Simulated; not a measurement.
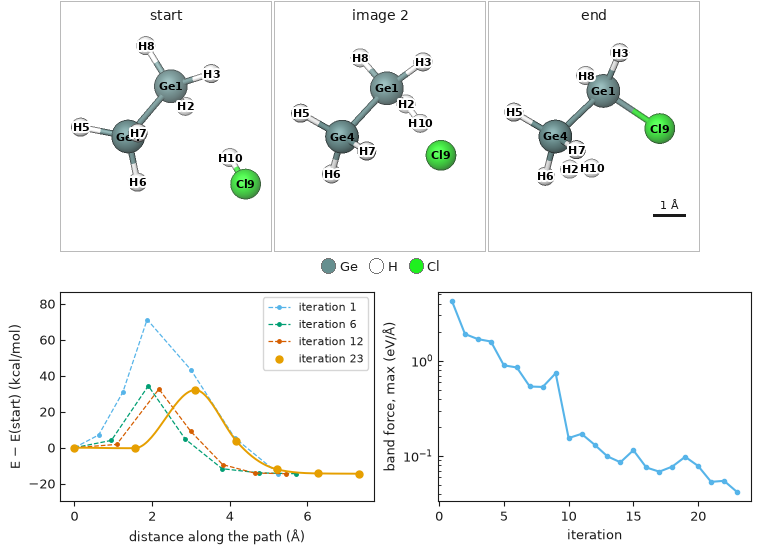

A search for the minimum-energy path of Ge2H7Cl, made up at the start of Ge$_{2}$H$_{6}$ and HCl by the nudged elastic band. Images are numbered from 0 (start) to 6 (end). The plot follows the band through its iterations. Style: ball-and-stick. Shown at a tilt.

These are results of RKS PBE-D4/def2-mTZVP, not measurements. Set-up: 5 movable images; climbing image; force threshold 0.05 eV/Å; iteration limit 60; starting path through a guess of the saddle point.

> How did the profile develop, and is the result final?

The result is final at these settings. The band converged in 23 iterations. The largest component of the band force went from 4.2 to 0.042 eV/Å. The climbing image converged on the top of the path. Its vibrational analysis gives one imaginary mode (881i cm⁻¹), as a transition state must have. The first iteration put the highest image at 71.3 kcal/mol. The highest point, image 2, lies 32.1 kcal/mol above the start and 46.5 kcal/mol above the end; the end is at −14.5 kcal/mol relative to the start.

Limits of the set-up: the start holds two separate molecules, 2.2 Å apart at their closest, whose relative position is a soft coordinate.

Cost: 2.8 min on 4 threads of Arm Neoverse V1 (shared host), peak memory 0.18 GiB.
